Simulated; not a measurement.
## Single-point calculation, with input and output: W

System: W (1 atom in the cell).
Method: DFT, PBE, plane waves, norm-conserving potentials, spin-orbit coupling.

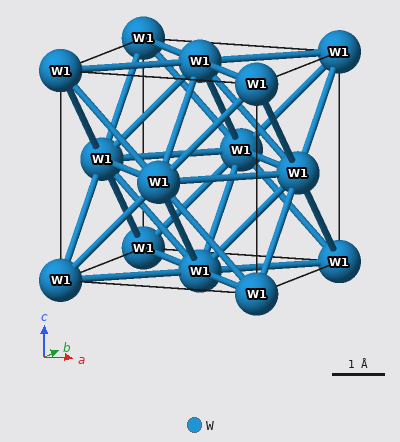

*The input geometry (ball-and-stick view of the cell 4 times as large as that of the calculation, set on its symmetry axes, seen slightly off an axis; atoms are numbered from 1 in the order of the input).*

Near neighbours in the crystal (not all of them lie inside the picture): W has 12 W at 2.91 Å.

### Input
```yaml
crystal:
  lattice:
    - [0.0, 2.057895764, 2.057895764]
    - [2.057895764, 0.0, 2.057895764]
    - [2.057895764, 2.057895764, 0.0]
  atoms:
    - { symbol: W, position: [0.0, 0.0, 0.0] }
kpoints:
  mp_grid: { grid: [16, 16, 16] }
scf:
  occupations: { method: fermi_dirac, width: 0.05 }
  max_iter: 75
hamiltonian:
  xc: pbe
  pseudopotentials: { kind: nc }
output:
  forces: true
  stress: true
  eigenvalues: true
  efg: { contact_densities: true }
magnetization:
  spin_polarized: true
  spin_orbit: true
```

Run on 1 thread of Intel Xeon @ 2.50GHz (Skylake/Cascade Lake), 12 GiB of memory available, shared host.

Command:
```bash
dft run input.yaml --threads 1 --pin off --max-ram 2048MiB --backend cpu --events-out ev --progress --plain --runs-dir out
```

### What the program printed
```
Error: 3 input errors — fix all and re-run
  1. inconsistent input (magnetization.spin_orbit, magnetization.noncollinear): true requires noncollinear: true — spin–orbit coupling acts on 2-spinor wavefunctions; set both flags
  2. inconsistent input (magnetization.spin_orbit, hamiltonian.pseudopotentials.kind): true requires a fully-relativistic hamiltonian.pseudopotentials.kind (nc_fr or paw_fr), or kind: all_electron without datasets and paw, which then solves Dirac's equation on LAPW. paw_fr resolves this project's PAW files (source: dft) by j as it reads them
```

### Outcome

- outcome: refused by the program
- space group (tolerance 0.01 Å): Fm-3m (225)

### What went wrong

A setting was made wrong on purpose: spin-orbit coupling on scalar files (`magnetization` and `hamiltonian.pseudopotentials`). The program refused the input: “3 input errors — fix all and re-run 1. inconsistent input (magnetization.spin_orbit, magnetization.noncollinear): true requires noncollinear: true — spin–orbit coupling acts on 2-spinor wavefunctions; set both flags 2 …”

The run behind this lasted 0.03 s of wall time on one thread of Intel Xeon Platinum 8259CL (Skylake/Cascade Lake). The machine was shared, so the time is rough. The program was a development build.
